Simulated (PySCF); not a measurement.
## NMR shielding calculation of C5H10AlBr

- system: C5H10AlBr
- method: GIAO BHandHLYP/pcSseg-1 NMR shielding, non-relativistic, gas phase (PySCF 2.14.0)

The geometry comes from this level: GFN2-xTB. It belongs to a series of runs on one base structure; here: BHandHLYP/pcSseg-1; level_shift 0.3. Figures and captions count atoms from 1; the log counts them from 0 in places.

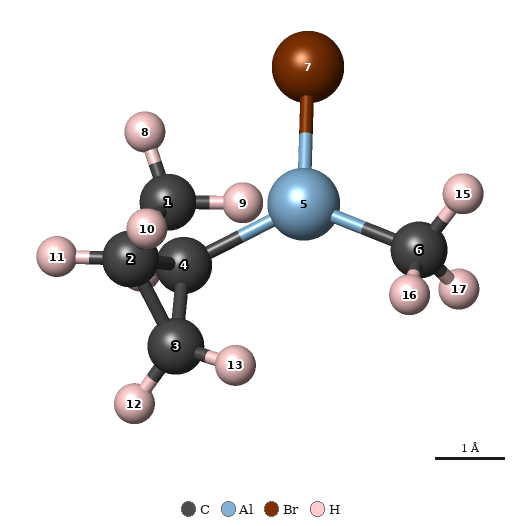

*The structure (ball-and-stick view, seen at a tilt; atoms are numbered from 1 in the order of the input). Sticks mark near contacts.*

Summary

```json
{"quantity": "outcome", "value": "converged"}
{"quantity": "total energy", "value": "−3012.736064 hartree"}
{"quantity": "HOMO", "value": "−8.58 eV"}
{"quantity": "LUMO", "value": "0.00 eV"}
{"quantity": "dipole moment", "value": "2.40 D"}
{"quantity": "isotropic shielding, C", "value": "158.2 to 191.5 ppm"}
{"quantity": "isotropic shielding, Al", "value": "322.2 ppm"}
{"quantity": "isotropic shielding, Br", "value": "2584.7 ppm"}
{"quantity": "isotropic shielding, H", "value": "29.8 to 32.4 ppm"}
{"quantity": "hardware", "value": "1 CPU thread, shared host"}
{"quantity": "wall time", "value": "78 s"}
{"quantity": "peak memory", "value": "0.88 GiB"}
```

Remarks

Settings chosen away from the usual ones: BHandHLYP/pcSseg-1; level_shift 0.3. Spin–orbit coupling is left out, which matters for the heavy atoms.

Input
```
{"job": {"kind": "nmr", "xc": "BHandHLYP", "basis": "pcSseg-1", "pop": true, "scf": {"level_shift": 0.3}}, "charge": 0, "multiplicity": 1}
C     -1.631550     0.405574     0.697286
C     -1.574509    -0.308023    -0.627921
C     -0.665450    -1.473852    -0.792624
C     -0.334714    -0.164825    -1.491279
Al     1.156140     0.863037    -0.694679
C      2.461669     0.225570     0.660656
Br     1.376580     2.998465    -1.438337
H     -2.037960     1.409555     0.575954
H     -0.620534     0.489479     1.114591
H     -2.250535    -0.134238     1.413203
H     -2.530030    -0.348232    -1.139802
H     -0.992013    -2.315111    -1.387256
H     -0.064479    -1.759804     0.062149
H     -0.543611    -0.177026    -2.563924
H      2.814688     1.048377     1.294325
H      2.072826    -0.549964     1.327075
H      3.356484    -0.196950     0.189015
```

The first line tells a small driver script what to run in PySCF; the rest is the geometry in Å.

Launched with:
```bash
OMP_NUM_THREADS=1 python <driver script> task.json out
```

The program's output
```
final grid: 134728 points
cycle   1  E = -3012.6697445366  dE = -4.034e-01  |g| = 6.317e-01  |ddm| = 3.499e+00
cycle   2  E = -3012.7289617666  dE = -5.922e-02  |g| = 1.730e-01  |ddm| = 5.463e-01
cycle   3  E = -3012.7348323624  dE = -5.871e-03  |g| = 4.914e-02  |ddm| = 1.731e-01
cycle   4  E = -3012.7357997491  dE = -9.674e-04  |g| = 2.278e-02  |ddm| = 8.709e-02
cycle   5  E = -3012.7360100526  dE = -2.103e-04  |g| = 7.269e-03  |ddm| = 3.852e-02
cycle   6  E = -3012.7360526873  dE = -4.263e-05  |g| = 3.223e-03  |ddm| = 2.002e-02
cycle   7  E = -3012.7360620126  dE = -9.325e-06  |g| = 1.337e-03  |ddm| = 9.664e-03
cycle   8  E = -3012.7360639129  dE = -1.900e-06  |g| = 5.887e-04  |ddm| = 4.620e-03
cycle   9  E = -3012.7360643056  dE = -3.926e-07  |g| = 2.572e-04  |ddm| = 2.109e-03
cycle  10  E = -3012.7360643878  dE = -8.223e-08  |g| = 1.214e-04  |ddm| = 9.677e-04
cycle  11  E = -3012.7360644057  dE = -1.789e-08  |g| = 5.396e-05  |ddm| = 4.471e-04
cycle  12  E = -3012.7360644095  dE = -3.839e-09  |g| = 2.558e-05  |ddm| = 2.052e-04
cycle  13  E = -3012.7360644104  dE = -8.581e-10  |g| = 1.196e-05  |ddm| = 9.258e-05
level shift removed, Fock matrix diagonalised once more
converged SCF energy = -3012.7360644104

GIAO shielding tensors (ppm)
atom      isotropic    diamagn.    paramagn.     s11        s22        s33       span
  0 C      158.167     248.397     -90.230    133.848    158.320    182.334     48.486
  1 C      175.135     252.943     -77.807    145.224    164.256    215.927     70.703
  2 C      176.684     251.734     -75.051    149.160    169.676    211.215     62.055
  3 C      177.980     255.272     -77.292    136.926    171.605    225.410     88.484
  4 Al     322.197     794.399    -472.202    248.519    327.541    390.529    142.009
  5 C      191.519     250.895     -59.375    185.026    192.311    197.222     12.196
  6 Br    2584.662    3125.714    -541.052   2220.045   2700.396   2833.544    613.499
  7 H       29.797      30.385      -0.588     25.728     27.663     36.001     10.273
  8 H       32.433      33.313      -0.881     27.458     32.889     36.950      9.492
  9 H       29.934      29.717       0.217     25.150     26.933     37.720     12.570
 10 H       30.935      31.566      -0.631     24.132     27.408     41.267     17.134
 11 H       31.126      31.151      -0.025     25.039     26.448     41.891     16.851
 12 H       31.887      32.916      -1.029     25.736     30.376     39.549     13.814
 13 H       32.030      31.659       0.371     25.025     28.469     42.595     17.571
 14 H       31.754      28.787       2.967     26.762     29.693     38.808     12.045
 15 H       31.861      31.733       0.128     26.499     30.645     38.439     11.940
 16 H       31.918      28.372       3.546     27.876     28.365     39.512     11.636
```

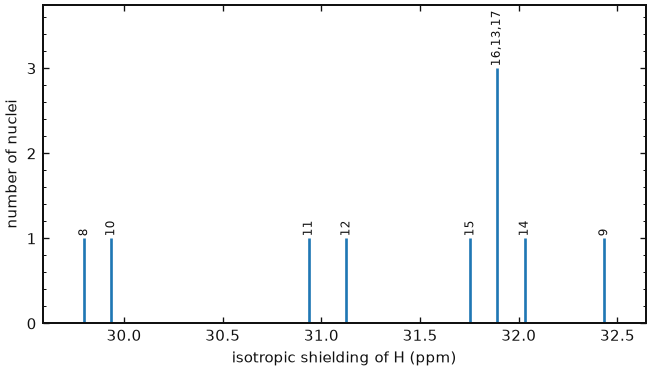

*Isotropic shieldings of the hydrogen nuclei in this fixed geometry, labelled by atom number; shielding grows to the right, so chemical shift grows to the left.*

The least shielded is H8 (29.8 ppm), the most shielded H9 (32.4 ppm).

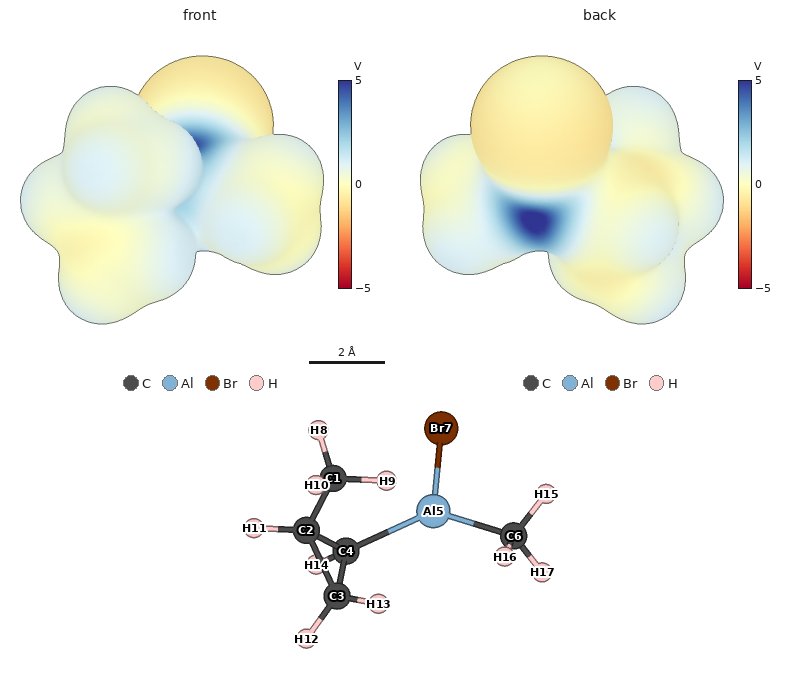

*The molecular electrostatic potential painted on the density surface at 0.004 e/bohr³, seen at a tilt and from behind; the colour scale runs from red (negative) to blue (positive). The bare structure is drawn below in the same view.*

A positive charge is drawn to the negative regions and a negative charge to the positive ones.

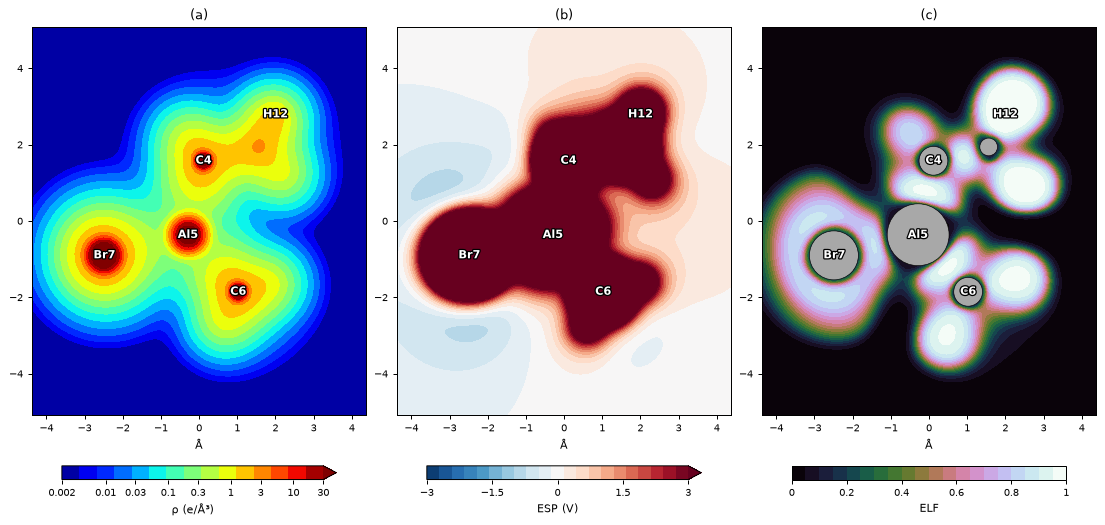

*(a) electron density; (b) molecular electrostatic potential; (c) electron localisation function on the plane of atoms C4, Al5 and Br7. Grey discs, where drawn, cover atomic cores.*

Atoms in the plane: C, Al, Br and H. C–Al (1.98 Å): ρ is about 0.71 e/Å³ halfway; the ELF peaks at about 0.95 between the atoms, which marks a polar covalent bond. Al–Br (2.27 Å): ρ at the midpoint is about 0.63 e/Å³; the ELF peaks at about 0.85 in the valence shell of Br, 1.1 Å from its nucleus, and is about 0.85 at the midpoint.

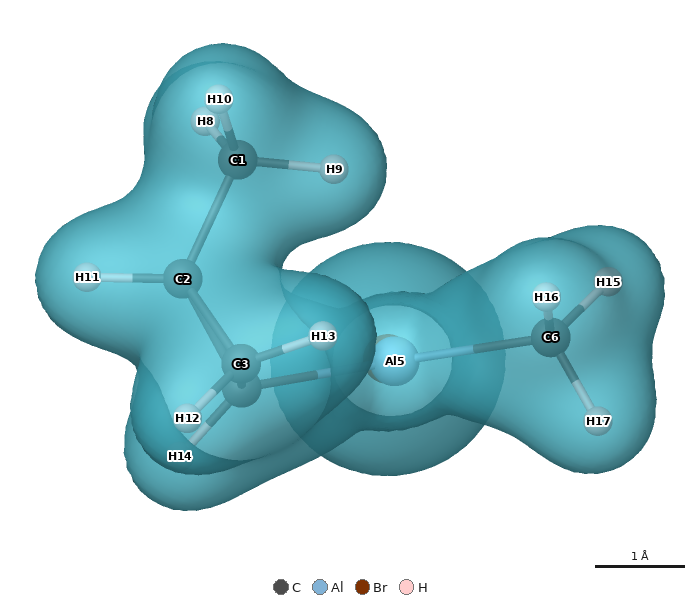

*Isosurface of the electron density at 0.2 e/Å³ (cyan), seen at an oblique angle.*

At this value the surface is in one piece. On the grid the lowest density along these lines, outside the cores, is 1.7 e/Å³ (C–C, 1.49 Å), 0.61 e/Å³ (C–Al, 1.98 Å), 0.42 e/Å³ (Al–Br, 2.27 Å) and 1.9 e/Å³ (C–H, 1.08 Å).

Hardware: one thread of Arm Neoverse N1. The machine was shared with other jobs.
